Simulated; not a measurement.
# States layer by layer in La/Cu(111)

The density of states of La/Cu(111), projected onto the atoms of each layer (PBE, 7 × 7 k-points in the plane). Symbols along the top name the layers, the dashed line is the Fermi level. The brightest or darkest 1 % of values share one colour.

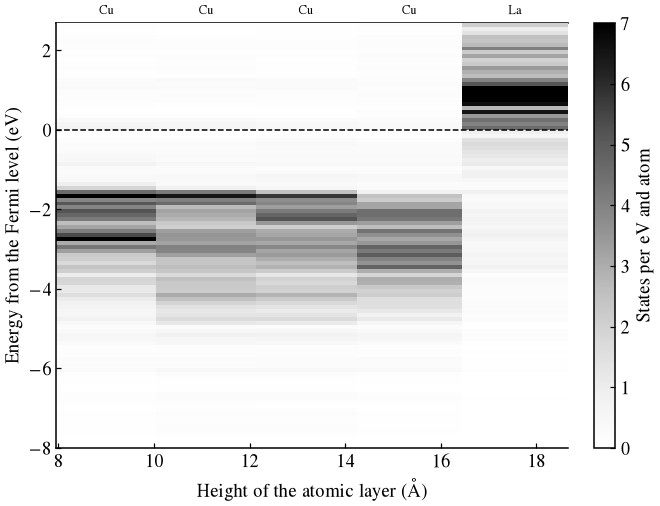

Within 1 eV of the Fermi level the La layer at 17.6 Å (one atom a cell, where full layers have four) has the most states, 8.52 per eV and atom, and the Cu layers at 13.2 and 15.3 Å the fewest, 0.23. There is one La atom to 22.6 Å² of surface. La sits on the upper face alone, in fcc hollows; whether it would rather sit elsewhere isn't told here. The lower face is bare. Only some of the empty bands were computed, so the map stops below the last of them and may lack states near its top.

Cost of the run (relaxation of atoms and DOS, PBE, LaCu16, 17 atoms, k-mesh 7×7×1, cutoff 420 eV): 7.2 min of wall time on 4 threads of Arm Neoverse V1, shared host.
